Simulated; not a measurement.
# Cs2ZnAs2: one candidate structure

Where does Cs2ZnAs2 go from the start given, EuMn2P2 type (P-3m1, No. 164)?

Computed with an electronic-structure code (DFT PBE, scalar-relativistic, plane waves, PAW, unless a step's input says otherwise).

**1. Starting point**

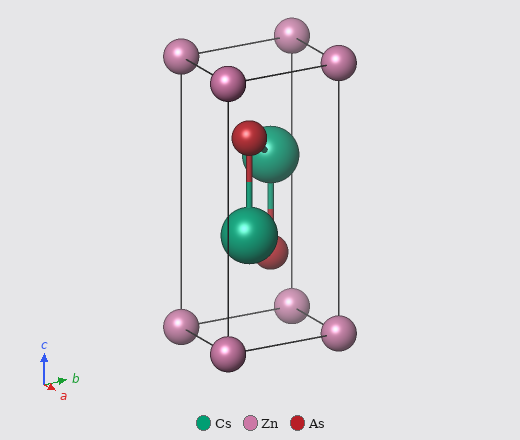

The starting structure, seen slightly off an axis (caesium teal, zinc pink, arsenic red). Atoms on the faces are drawn again on the opposite ones.

As a file:

```xyz
5
Lattice="4.8057 0.0000 0.0000 -2.4028 4.1619 0.0000 0.0000 0.0000 8.1591" Properties=species:S:1:pos:R:3 pbc="T T T"
Cs    0.0000    2.7746    5.0587
Cs    2.4028    1.3873    3.1005
Zn    0.0000    0.0000    0.0000
As    0.0000    2.7746    2.1214
As    2.4028    1.3873    6.0378
```

**2. Probe: one point at the start**

Contents of input.yaml:

```yaml
crystal:
  lattice:
    - [4.8056919119, 0.0, 0.0]
    - [-2.402845956, 4.1618512785, 0.0]
    - [0.0, 0.0, 8.1591234332]
  atoms:
    - { symbol: Cs, position: [0.3333333333, 0.6666666667, 0.62] }
    - { symbol: Cs, position: [0.6666666667, 0.3333333333, 0.38] }
    - { symbol: Zn, position: [0.0, 0.0, 0.0] }
    - { symbol: As, position: [0.3333333333, 0.6666666667, 0.26] }
    - { symbol: As, position: [0.6666666667, 0.3333333333, 0.74] }
basis:
  ecutwfc: 420
kpoints:
  mp_grid: { grid: [6, 6, 2] }
hamiltonian:
  xc: pbe
scf:
  occupations: { method: gaussian, width: 0.1 }
  lower_state_search: "off"
output:
  forces: true
  stress: true
  eigenvalues: true
```

Launch:

```console
$ dft run input.yaml --threads 1 --pin off --max-ram 2560MiB --backend cpu --events-out ev --progress --plain --runs-dir out
```

The program printed (excerpt; [...] marks lines left out):

```text
Warning: RAYON_NUM_THREADS=1 ignored (pool sized by the plan → 1); use --threads N
[...]
Pseudopotentials: kind: paw
Pseudopotential: Cs, paw, valence charge 9, recommended cutoff 420 eV (normal), Cs.paw
Pseudopotential: Zn, paw, valence charge 12, recommended cutoff 420 eV (normal), Zn.paw
Pseudopotential: As, paw, valence charge 15, recommended cutoff 420 eV (normal), As.paw
Functional definition: PBE
[...]
Crystal: 5 atoms, lattice volume = 163.187 Å³
Basis set: ecut = 420 eV, 3147 PW (Γ), exchange–correlation on 72×72×120 points (8 copies of the dense FFT grid, shifted against one another)
Bands: 36, of which v1, the nominal top of the filled ones, is band 30 counted from 1 (29 counted from 0)
[...]
SCF converged after 9 iterations
Free energy (F): -24367.456807 eV
[...]
E sigma→0 (E₀):  -24367.441923 eV
Entropy (-TS):   -0.029768 eV (-5.954 meV/atom)
Fermi energy:    6.426423 eV
[...]
--- Forces (eV/Å), atoms counted from 1 ---
  atom   1  Cs     0.00000000    -0.00000000     1.33503219
  atom   2  Cs    -0.00000000     0.00000000    -1.33503219
  atom   3  Zn    -0.00000000     0.00000000     0.00000000
  atom   4  As    -0.00000000     0.00000000    -3.37442979
  atom   5  As     0.00000000    -0.00000000     3.37442979
[...]
--- Stress (GPa, compression-positive) ---
        9.342192      -0.000000       0.000000
        0.000000       9.342192      -0.000000
        0.000000      -0.000000       6.783244
  P = ⅓ Tr σ = 8.4892 GPa (84.892 kbar)
--- Band table (eV; the first three rows and the last of 14) ---
[...]
```

It took 6.3 s on 1 thread of Arm Neoverse V1, shared host; peak memory 0.45 GiB.

The probe gives pressure 8.5 GPa, largest force 3.37 eV/Å, gap on this mesh none (metal). Stress or forces are large, so a loose relaxation on a coarse mesh comes first.

**3. A loose first relaxation**

input.yaml, as its differences from that of step 2:

```diff
@@ -24 +24,6 @@
   eigenvalues: true
+relax:
+  adjacent_minimum: "off"
+  f_tol: 0.04
+  max_steps: 70
+  cell: { stress_tol: 0.4 }
```

Launch:

```console
$ dft run input.yaml --threads 1 --pin off --max-ram 2560MiB --backend cpu --events-out ev --progress --plain --runs-dir out
```

The program printed:

```text
Warning: RAYON_NUM_THREADS=1 ignored (pool sized by the plan → 1); use --threads N
Engine: dft, aarch64-unknown-linux-gnu
Pseudopotentials: kind: paw
Pseudopotential: Cs, paw, valence charge 9, recommended cutoff 420 eV (normal), Cs.paw
Pseudopotential: Zn, paw, valence charge 12, recommended cutoff 420 eV (normal), Zn.paw
Pseudopotential: As, paw, valence charge 15, recommended cutoff 420 eV (normal), As.paw
Functional definition: PBE
  parameter kappa = 0.804
  parameter beta = 0.06672455060314922
  exchange = pbe_x(kappa = kappa, mu = beta*pi^2/3)
  correlation = pbe_c(beta = beta)
Crystal: 5 atoms, lattice volume = 163.187 Å³
Basis set: ecut = 420 eV, 3147 PW (Γ), exchange–correlation on 72×72×120 points (8 copies of the dense FFT grid, shifted against one another)
Bands: 36, of which v1, the nominal top of the filled ones, is band 30 counted from 1 (29 counted from 0)
Symmetry: 12 space group operations
Space group: P-3m1 (ITA 164), of the structure as read, at distance tolerance 5.5e-5 Å
k-points: 14 of 72
Non-local potential: Cs, projectors of the file, l = 0: 3, l = 1: 2, l = 2: 2, l = 3: 2
Non-local potential: Zn, projectors of the file, l = 0: 2, l = 1: 2, l = 2: 3, l = 3: 1
Non-local potential: As, projectors of the file, l = 0: 2, l = 1: 2, l = 2: 3, l = 3: 1
PAW form: soft (Blöchl's): semilocal exchange-correlation on the pseudo side does not see the compensation charge
PAW one-centre angular grid: Cs, 194 points (default); XC on 64 Gauss nodes
PAW one-centre angular grid: Zn, 590 points (default); XC on 64 Gauss nodes
PAW one-centre angular grid: As, 590 points (default); XC on 64 Gauss nodes
Initial density: superposition of atomic densities (neutral atoms: chi_scale 0, normalization atom), corrected by the library's trained network
Initial wavefunctions: pseudopotential atomic-orbital guess
Functional: x = pbe(κ = 0.804, μ = 0.2195149727645171), c = pbe(β = 0.06672455060314922)
SCF iter   1: F=—  HF=-24367.500541 eV  |F-HF|=—  |Δ(HF+E_count)|=         —  Δρ=6.86e-3  dr2=1.71e-1  ethr=1.77e-3  ⟨swp⟩=9.7  Hψ=2414  notcnv=0
preconditioner: auto → LDOS  [metal: Δε(μ)=0.032 eV  Ē_g=8.676 eV  σ=0.100 eV  W_gap=0.18  n_scr=34 (ndim 8)  ℏωp=17.4 eV  f_vac=0.054  D(μ)=6.07/eV (n_scr^D=36)  β→1.0]
SCF iter   2: F=—  HF=-24367.467803 eV  |F-HF|=—  |Δ(HF+E_count)|=   3.27e-2  Δρ=4.30e-3  dr2=5.64e-2  ethr=2.84e-4  ⟨swp⟩=2.7  Hψ=955  notcnv=0  defer=14
SCF iter   3: F=—  HF=-24367.457539 eV  |F-HF|=—  |Δ(HF+E_count)|=   1.03e-2  Δρ=9.67e-4  dr2=3.40e-3  ethr=9.40e-5  ⟨swp⟩=2.0  Hψ=781  notcnv=0  defer=14
SCF iter   4: F=—  HF=-24367.457025 eV  |F-HF|=—  |Δ(HF+E_count)|=   5.14e-4  Δρ=4.35e-4  dr2=7.55e-4  ethr=5.67e-6  ⟨swp⟩=2.1  Hψ=734  notcnv=0  defer=14
SCF iter   5: F=—  HF=-24367.456868 eV  |F-HF|=—  |Δ(HF+E_count)|=   1.57e-4  Δρ=1.74e-4  dr2=8.68e-5  ethr=1.26e-6  ⟨swp⟩=2.0  Hψ=913  notcnv=0  defer=14
SCF iter   6: F=—  HF=-24367.456812 eV  |F-HF|=—  |Δ(HF+E_count)|=   5.61e-5  Δρ=1.25e-4  dr2=2.34e-5  ethr=1.45e-7  ⟨swp⟩=2.0  Hψ=929  notcnv=0  defer=14
SCF iter   7: F=—  HF=-24367.456807 eV  |F-HF|=—  |Δ(HF+E_count)|=   4.77e-6  Δρ=3.46e-5  dr2=2.89e-6  ethr=3.89e-8  ⟨swp⟩=2.0  Hψ=616  notcnv=0  defer=14
SCF iter   8: F=—  HF=-24367.456807 eV  |F-HF|=—  |Δ(HF+E_count)|=   6.34e-7  Δρ=9.88e-6  dr2=3.20e-7  ethr=4.81e-9  ⟨swp⟩=2.0  Hψ=913  notcnv=0  defer=14
SCF iter   9: F=-24367.456807 eV  HF=-24367.456807 eV  |F-HF|=1.65e-8  |Δ(HF+E_count)|=   1.26e-7  Δρ=3.05e-6  dr2=1.43e-8  ethr=1.67e-10  ⟨swp⟩=9.6  Hψ=2124  notcnv=0
SCF 1 converged in 9 iterations: F = -24367.456807 eV  dr2 = 1.43e-8
relax step   1: F+E_penalty+E_count = -24367.45680678 eV  Δ(F+E_penalty+E_count) = +0.000e0 eV  max|allowed force component| = 3.374e0 eV/Å  Δτ_max = 0.0000 Å  P = +8.489 GPa  Ω = 163.187 Å³  (9 SCF iters, dr2 threshold 1.00e-7 eV, accepted)
[... from here on, the SCF cycles and remarks between the steps are left out ...]
relax step   2: F+E_penalty+E_count = -24369.08755939 eV  Δ(F+E_penalty+E_count) = -1.631e0 eV  max|allowed force component| = 2.510e0 eV/Å  Δτ_max = 0.1989 Å  P = +3.850 GPa  Ω = 171.626 Å³  energy of the carried Pulay correction = -7.045e-4 eV  (8 SCF iters, dr2 threshold 5.00e-7 eV, accepted)
relax step   3: F+E_penalty+E_count = -24370.08009012 eV  Δ(F+E_penalty+E_count) = -9.925e-1 eV  max|allowed force component| = 1.996e0 eV/Å  Δτ_max = 0.1998 Å  P = +1.571 GPa  Ω = 174.157 Å³  energy of the carried Pulay correction = -9.090e-4 eV  (8 SCF iters, dr2 threshold 5.00e-7 eV, accepted)
relax step   4: F+E_penalty+E_count = -24370.82845525 eV  Δ(F+E_penalty+E_count) = -7.484e-1 eV  max|allowed force component| = 1.572e0 eV/Å  Δτ_max = 0.1989 Å  P = +0.201 GPa  Ω = 173.999 Å³  energy of the carried Pulay correction = -8.963e-4 eV  (7 SCF iters, dr2 threshold 5.00e-7 eV, accepted)
relax step   5: F+E_penalty+E_count = -24371.42718408 eV  Δ(F+E_penalty+E_count) = -5.987e-1 eV  max|allowed force component| = 1.250e0 eV/Å  Δτ_max = 0.1969 Å  P = -0.430 GPa  Ω = 171.758 Å³  energy of the carried Pulay correction = -7.152e-4 eV  (8 SCF iters, dr2 threshold 5.00e-7 eV, accepted)
relax step   6: F+E_penalty+E_count = -24371.91869599 eV  Δ(F+E_penalty+E_count) = -4.915e-1 eV  max|allowed force component| = 1.018e0 eV/Å  Δτ_max = 0.1949 Å  P = -0.521 GPa  Ω = 168.624 Å³  energy of the carried Pulay correction = -4.580e-4 eV  (8 SCF iters, dr2 threshold 5.00e-7 eV, accepted)
relax step   7: F+E_penalty+E_count = -24372.31373706 eV  Δ(F+E_penalty+E_count) = -3.950e-1 eV  max|allowed force component| = 7.892e-1 eV/Å  Δτ_max = 0.1950 Å  P = -0.239 GPa  Ω = 165.736 Å³  energy of the carried Pulay correction = -2.166e-4 eV  (8 SCF iters, dr2 threshold 5.00e-7 eV, accepted)
relax step   8: F+E_penalty+E_count = -24372.62481899 eV  Δ(F+E_penalty+E_count) = -3.111e-1 eV  max|allowed force component| = 6.381e-1 eV/Å  Δτ_max = 0.1980 Å  P = +0.471 GPa  Ω = 164.181 Å³  energy of the carried Pulay correction = -8.488e-5 eV  (7 SCF iters, dr2 threshold 5.00e-7 eV, accepted)
relax step   9: F+E_penalty+E_count = -24372.78314658 eV  Δ(F+E_penalty+E_count) = -1.583e-1 eV  max|allowed force component| = 7.865e-2 eV/Å  Δτ_max = 0.1908 Å  P = +0.655 GPa  Ω = 166.488 Å³  energy of the carried Pulay correction = -2.798e-4 eV  (8 SCF iters, dr2 threshold 5.00e-7 eV, accepted)
relax step  10: F+E_penalty+E_count = -24372.86209717 eV  Δ(F+E_penalty+E_count) = -7.895e-2 eV  max|allowed force component| = 1.222e-1 eV/Å  Δτ_max = 0.0683 Å  P = +0.413 GPa  Ω = 171.065 Å³  energy of the carried Pulay correction = -6.588e-4 eV  (9 SCF iters, dr2 threshold 5.00e-7 eV, accepted)
relax step  11: F+E_penalty+E_count = -24372.93181656 eV  Δ(F+E_penalty+E_count) = -6.972e-2 eV  max|allowed force component| = 6.219e-2 eV/Å  Δτ_max = 0.1076 Å  P = +0.282 GPa  Ω = 176.554 Å³  energy of the carried Pulay correction = -1.100e-3 eV  (9 SCF iters, dr2 threshold 5.00e-7 eV, accepted)
relax step  12: F+E_penalty+E_count = -24372.97187323 eV  Δ(F+E_penalty+E_count) = -4.006e-2 eV  max|allowed force component| = 4.365e-2 eV/Å  Δτ_max = 0.0576 Å  P = +0.370 GPa  Ω = 179.906 Å³  energy of the carried Pulay correction = -1.362e-3 eV  (8 SCF iters, dr2 threshold 5.00e-7 eV, accepted)
relax step  13: F+E_penalty+E_count = -24372.98740312 eV  Δ(F+E_penalty+E_count) = -1.553e-2 eV  max|allowed force component| = 6.885e-2 eV/Å  Δτ_max = 0.1003 Å  P = +0.018 GPa  Ω = 188.450 Å³  energy of the carried Pulay correction = -2.009e-3 eV  (10 SCF iters, dr2 threshold 5.00e-7 eV, accepted)
relax step  14: F+E_penalty+E_count = -24372.98972267 eV  Δ(F+E_penalty+E_count) = -2.320e-3 eV  max|allowed force component| = 4.581e-2 eV/Å  Δτ_max = 0.0133 Å  P = +0.021 GPa  Ω = 188.836 Å³  energy of the carried Pulay correction = -2.037e-3 eV  (8 SCF iters, dr2 threshold 2.96e-7 eV, accepted)
relax step  15: F+E_penalty+E_count = -24372.99446090 eV  Δ(F+E_penalty+E_count) = -4.738e-3 eV  max|allowed force component| = 3.492e-2 eV/Å  Δτ_max = 0.0391 Å  P = +0.080 GPa  Ω = 191.802 Å³  energy of the carried Pulay correction = -2.254e-3 eV  (11 SCF iters, dr2 threshold 1.31e-7 eV, accepted)
relax step  16: F+E_penalty+E_count = -24372.99662032 eV  Δ(F+E_penalty+E_count) = -2.159e-3 eV  max|allowed force component| = 6.448e-2 eV/Å  Δτ_max = 0.0408 Å  P = +0.076 GPa  Ω = 195.587 Å³  energy of the carried Pulay correction = -2.525e-3 eV  (12 SCF iters, accepted)
relax step  17: F+E_penalty+E_count = -24372.99789370 eV  Δ(F+E_penalty+E_count) = -1.273e-3 eV  max|allowed force component| = 1.876e-2 eV/Å  Δτ_max = 0.0108 Å  P = -0.000 GPa  Ω = 195.314 Å³  energy of the carried Pulay correction = -2.506e-3 eV  (8 SCF iters, dr2 threshold 2.60e-7 eV, accepted)
relax step  18: F+E_penalty+E_count = -24373.07322217 eV  Δ(F+E_penalty+E_count) = -7.533e-2 eV  max|allowed force component| = 1.981e-2 eV/Å  Δτ_max = 0.0000 Å  P = +0.523 GPa  Ω = 195.314 Å³  stress off target by 1.37e0 GPa  SCF on the basis re-selected at this cell (its energy is not comparable with the rows above)  (11 SCF iters)
relax step  19: F+E_penalty+E_count = -24373.13358369 eV  Δ(F+E_penalty+E_count) = -6.036e-2 eV  max|allowed force component| = 4.786e-2 eV/Å  Δτ_max = 0.0531 Å  P = +0.398 GPa  Ω = 203.984 Å³  energy of the carried Pulay correction = -7.985e-4 eV  (9 SCF iters, dr2 threshold 5.00e-7 eV, accepted)
relax step  20: F+E_penalty+E_count = -24373.16886406 eV  Δ(F+E_penalty+E_count) = -3.528e-2 eV  max|allowed force component| = 6.670e-2 eV/Å  Δτ_max = 0.0697 Å  P = +0.216 GPa  Ω = 212.009 Å³  energy of the carried Pulay correction = -1.761e-3 eV  (9 SCF iters, dr2 threshold 5.00e-7 eV, accepted)
relax step  21: F+E_penalty+E_count = -24373.18198419 eV  Δ(F+E_penalty+E_count) = -1.312e-2 eV  max|allowed force component| = 4.056e-2 eV/Å  Δτ_max = 0.0369 Å  P = +0.006 GPa  Ω = 218.511 Å³  energy of the carried Pulay correction = -2.723e-3 eV  (9 SCF iters, dr2 threshold 5.00e-7 eV, accepted)
relax step  22: F+E_penalty+E_count = -24373.18176292 eV  Δ(F+E_penalty+E_count) = +2.213e-4 eV  max|allowed force component| = 5.028e-2 eV/Å  Δτ_max = 0.0130 Å  P = -0.029 GPa  Ω = 219.009 Å³  energy of the carried Pulay correction = -2.804e-3 eV  (9 SCF iters, dr2 threshold 1.03e-7 eV, rejected (line search))
relax step  23: F+E_penalty+E_count = -24373.18230922 eV  Δ(F+E_penalty+E_count) = -3.250e-4 eV  max|allowed force component| = 5.701e-4 eV/Å  Δτ_max = 0.0047 Å  P = -0.001 GPa  Ω = 218.619 Å³  energy of the carried Pulay correction = -2.739e-3 eV  (9 SCF iters, accepted)
relax step  24: F+E_penalty+E_count = -24373.18762290 eV  Δ(F+E_penalty+E_count) = -5.314e-3 eV  max|allowed force component| = 3.566e-4 eV/Å  Δτ_max = 0.0000 Å  P = +0.021 GPa  Ω = 218.619 Å³  stress off target by 9.48e-2 GPa  SCF on the basis re-selected at this cell (its energy is not comparable with the rows above)  (8 SCF iters)
basis re-selected at this cell: Δ(F+E_penalty+E_count) = -5.314e-3 eV, ΔP = +0.022 GPa vs the last step (what re-selecting the basis moved, of the pressure what is left beyond the Pulay correction that the steps carried, after the strain that the cell walked since its last selection, with what the two solves' SCF thresholds leave and, on support functions, any second-order correction that the steps lacked; it is no measure of the basis error at this ecutwfc). The dense FFT grid was sized anew with the basis: this SCF ran on 32×32×80 points, the steps before it on 32×32×72, so part of this shift can come from that change (see relax.cell in the input reference). This SCF's stress stands 9.48e-2 GPa from its target on what of the cell is left free (relax.cell.stress_tol is 4.00e-1 GPa) and its largest allowed force component is 3.57e-4 eV/Å (relax.f_tol is 4.00e-2 eV/Å): within both
SCF converged after 8 iterations
Free energy (F): -24373.187623 eV
Harris-Foulkes:  -24373.187623 eV  (|F-HF|=1.90e-9)
Internal energy: -24373.165339 eV  (E = F + TS)
E sigma→0 (E₀):  -24373.176481 eV
Entropy (-TS):   -0.022284 eV (-4.457 meV/atom)
Fermi energy:    5.558269 eV
--- Per-component energies (eV) ---
  E_band       = -737.581066
  E_kinetic    = 619.149584
  E_local      = -13901.613498  (includes V_loc(G=0)·N_el)
  E_nonlocal   = -669.032572
  E_hartree    = 6822.746673
  E_xc         = -643.081142
  E_vxc        = -461.663351  (∫ρ·V_xc dr)
  E_paw        = -15628.916164  (= ΣΔE_a)
  E_vpaw       = 30.081908  (= ΣTr[D̂ρ^β])
  E_aug_tail   = -0.000351  (compensation charges beyond the density's cutoff)
  E_ewald      = -972.417869
  E_smearing   = -0.022284  (= −TS)
  E_closure    = 0.000000  (closes the sum)
  Σ components = -24373.187623   (vs F -24373.187623, Δ=0.00e0)
--- Forces (eV/Å), atoms counted from 1 ---
  atom   1  Cs     0.00000000     0.00000000     0.00035658
  atom   2  Cs    -0.00000000    -0.00000000    -0.00035658
  atom   3  Zn     0.00000000     0.00000000     0.00000000
  atom   4  As     0.00000000    -0.00000000    -0.00009890
  atom   5  As    -0.00000000     0.00000000     0.00009890
  max |Σ_I F_I| component: 1.16e-18 eV/Å
--- Stress (GPa, compression-positive) ---
       -0.016315       0.000000       0.000000
        0.000000      -0.016315      -0.000000
        0.000000      -0.000000       0.094762
  P = ⅓ Tr σ = 0.0207 GPa (0.207 kbar)
--- Band table (eV; the first three rows and the last of 14) ---
  k-point 0: bands = ["-30.3291", "-30.3291", "-30.3181", "-30.3181", "-30.2181", "-30.2181", "-30.2138", "-30.2138", "-30.1850", "-30.1812", "-17.6366", "-17.6344", "-7.2761", "-4.5297", "-4.3320", "-4.3320", "-4.3257", "-4.3257", "-4.2954", "-2.9349", "-1.9520", "-1.9520", "-1.7137", "-1.7137", "-1.6817", "2.9954", "3.0435", "3.0435", "4.1218", "4.3092", "4.3092", "4.6582", "5.4484", "6.1862", "8.1999", "8.8073"]
[... 3 lines left out ...]
--- Relaxed structure (22 steps of the walk, 21 accepted, 2 SCFs on fresh bases) ---
  F+E_penalty+E_count = -24373.18762290 eV   max|allowed force component| = 3.566e-4 eV/Å   (the final SCF, on the basis selected at the relaxed cell)
  cell:  # Å, volume = 218.6190 Å³
    - [4.712161625014724, 2.8305637952703906e-11, 1.1518485871716408e-16]
    - [-2.356080812531875, 4.08085167398676, -5.759242935798281e-17]
    - [1.9556132543122825e-16, 2.3494426460369334e-27, 11.368857449632216]
  atoms:
    - { symbol: Cs, position: [0.33333333333333326, 0.6666666666666666, 0.7274379216040043] }
    - { symbol: Cs, position: [0.6666666666666665, 0.3333333333333333, 0.2725620783959957] }
    - { symbol: Zn, position: [1.5760931544158898e-33, -2.9269443052355117e-34, 3.1466502075441047e-18] }
    - { symbol: As, position: [0.33333333333333326, 0.6666666666666666, 0.04196134826753187] }
    - { symbol: As, position: [0.6666666666666665, 0.3333333333333333, 0.9580386517324682] }
```

It took 3 min on 1 thread of Arm Neoverse V1, shared host; peak memory 0.51 GiB.

The steps of the relaxation:

| step | energy from step 1 (eV/cell) | largest force component (eV/Å) | pressure (GPa) | volume (Å³) |
| --- | --- | --- | --- | --- |
| 1 | 0.0000 | 3.3744 | 8.49 | 163.19 |
| 2 | -1.6308 | 2.5095 | 3.85 | 171.63 |
| 3 | -2.6233 | 1.9955 | 1.57 | 174.16 |
| 4 | -3.3716 | 1.5721 | 0.20 | 174.00 |
| 5 | -3.9704 | 1.2497 | -0.43 | 171.76 |
| 6 | -4.4619 | 1.0181 | -0.52 | 168.62 |
| 7 | -4.8569 | 0.7892 | -0.24 | 165.74 |
| 8 | -5.1680 | 0.6381 | 0.47 | 164.18 |
| 9 | -5.3263 | 0.0787 | 0.66 | 166.49 |
| 10 | -5.4053 | 0.1222 | 0.41 | 171.06 |
| 11 | -5.4750 | 0.0622 | 0.28 | 176.55 |
| 12 | -5.5151 | 0.0436 | 0.37 | 179.91 |
| 13 | -5.5306 | 0.0688 | 0.02 | 188.45 |
| 14 | -5.5329 | 0.0458 | 0.02 | 188.84 |
| 15 | -5.5377 | 0.0349 | 0.08 | 191.80 |
| 16 | -5.5398 | 0.0645 | 0.08 | 195.59 |
| 17 | -5.5411 | 0.0188 | 0.00 | 195.31 |
| 18 | -5.6164 | 0.0198 | 0.52 | 195.31 |
| 19 | -5.6768 | 0.0479 | 0.40 | 203.98 |
| 20 | -5.7121 | 0.0667 | 0.22 | 212.01 |
| 21 | -5.7252 | 0.0406 | 0.01 | 218.51 |
| 22 | -5.7250 | 0.0503 | -0.03 | 219.01 |
| 23 | -5.7255 | 0.0006 | 0.00 | 218.62 |
| 24 | -5.7308 | 0.0004 | 0.02 | 218.62 |

Step 1 is the start. Steps 18, 24 each repeat the geometry before them on a plane-wave basis chosen anew, so the energy can jump there without any move. Step 22 was tried and not accepted.

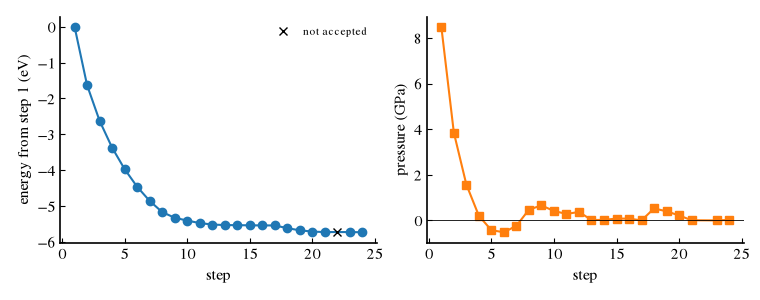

Energy and pressure along the relaxation.

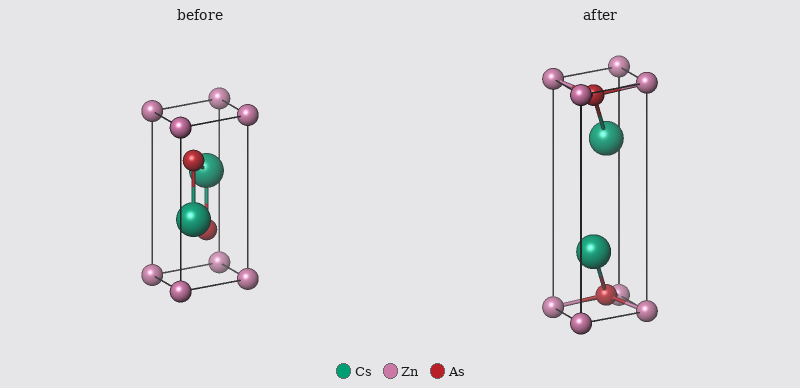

Before and after, at one scale.

|  | before | after | change |
| --- | --- | --- | --- |
| a (Å) | 4.806 | 4.712 | -1.9 % |
| b (Å) | 4.806 | 4.712 | -1.9 % |
| c (Å) | 8.159 | 11.369 | +39.3 % |
| volume (Å³/atom) | 32.64 | 43.72 | +34.0 % |
| shortest distance (Å) | 2.937 | 2.762 | -6.0 % |
| space group (0.01 Å) | P-3m1 | P-3m1 | same |

The run keeps the 12 symmetry operations of the start, so it could not have lowered the symmetry.

(Continued in part 2 of 2.)
